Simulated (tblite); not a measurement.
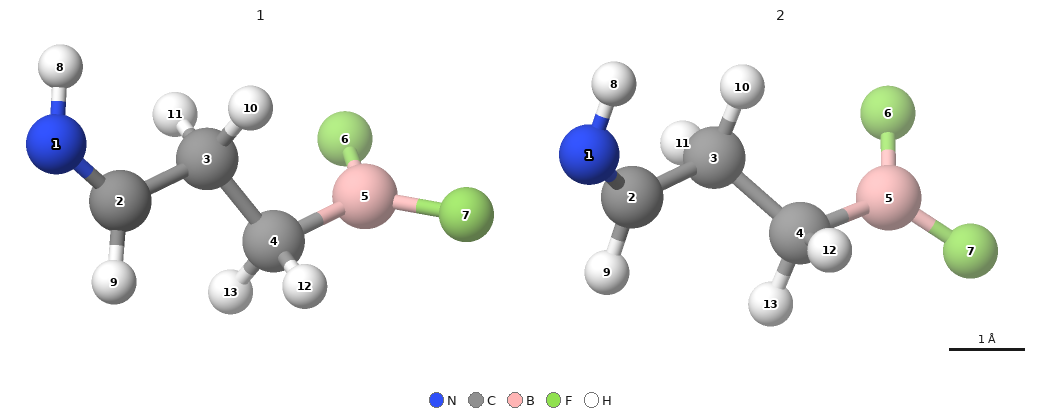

Two geometries of C₃H₆BF₂N, drawn at one scale. One is the start of a relaxation, the other its converged end. A ball-and-stick model, seen at a tilt.

All numbers below come from GFN2-xTB geometry optimisation, gas phase in tblite. 

Which geometry has the lower energy?

Structure 2 is the relaxed one. The energy falls by 74.8 kJ/mol in 150 geometry steps. The largest moves after the best rigid fit, 0.74 Å, are those of F6, F7 and H8. By element the largest moves are F 0.74 Å, H 0.74 Å, N 0.34 Å, C 0.30 Å, B 0.08 Å. Among the contacts that change: B5–F6 1.451 → 1.317 Å, B5–F7 1.436 → 1.317 Å, C4–H12 1.126 → 1.094 Å, C3–H11 1.116 → 1.094 Å. Bond angles that change, for instance: N1–C2–C3 121.2° → 128.5°, C2–N1–H8 121.7° → 115.0°, F6–B5–F7 119.8° → 113.9°. Among other motions, groups turn about C4–B5 by about 55°, C2–C3 by about 50°.

Timing: the GFN2-xTB geometry optimisation behind this (13 atoms in its input) took 2.1 s of wall time on one thread of Intel Xeon at 2.5 GHz, with a peak memory of 0.18 GiB. The host was shared with other jobs, which can slow a run.
